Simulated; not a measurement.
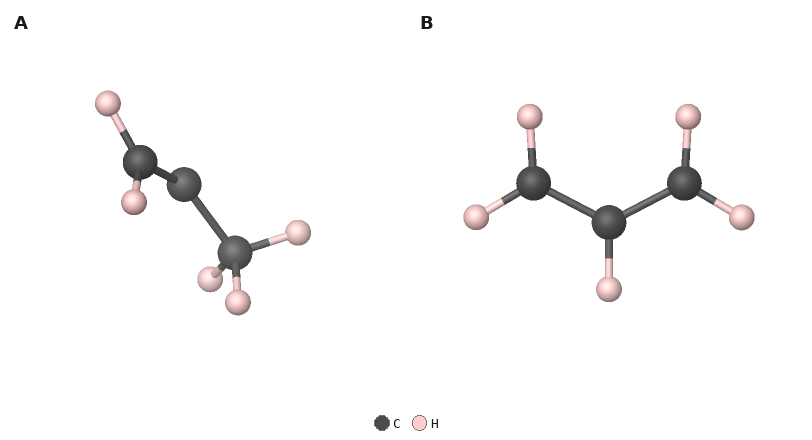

2 stationary structures of one formula. The species is neutral and a spin doublet. Geometries: PBE0-D4/def2-TZVP. Electronic energies: PBE0-D4/def2-TZVPP, without zero-point energy. No frequency run is at hand to confirm each as a minimum. Each is one conformer, not always the lowest.

**Which structure is the most stable?**

B is lowest (C2v); A lies 0.870 eV above it (Cs).

Give E(B) − E(A) in eV at these levels too: r2SCAN-D4/def2-TZVPP; ωB97M-V/def2-TZVPP; B3LYP-D4/def2-TZVPP; PBE0-D4/def2-TZVP; PBE-D4/def2-TZVPP; UHF-CCSD(T) (frozen core)/def2-TZVPP; PBE0-D4/def2-TZVPP.

```json
{"level": "r2SCAN-D4/def2-TZVPP", "E(B) − E(A) (eV)": "−0.892"}
{"level": "ωB97M-V/def2-TZVPP", "E(B) − E(A) (eV)": "−0.882"}
{"level": "B3LYP-D4/def2-TZVPP", "E(B) − E(A) (eV)": "−0.902"}
{"level": "PBE0-D4/def2-TZVP", "E(B) − E(A) (eV)": "−0.868"}
{"level": "PBE-D4/def2-TZVPP", "E(B) − E(A) (eV)": "−0.849"}
{"level": "UHF-CCSD(T) (frozen core)/def2-TZVPP", "E(B) − E(A) (eV)": "−0.870"}
{"level": "PBE0-D4/def2-TZVPP", "E(B) − E(A) (eV)": "−0.870"}
```

The determinant isn't a pure spin state (⟨S²⟩ up to 0.95).

Run times: 14 timed runs behind this (inputs of 8 atoms) took 2.1 to 80 s of wall time each (median 4.4 s), on 2 threads of Arm Neoverse V2. Of these: PBE-D4/def2-TZVPP (2 runs), 2.1 to 2.4 s each; CCSD(T)/def2-TZVPP (2 runs), 72 to 80 s each. The times give a sense of scale, and aren't a controlled comparison. The hosts were shared, so the times are rough. The program was a development build.
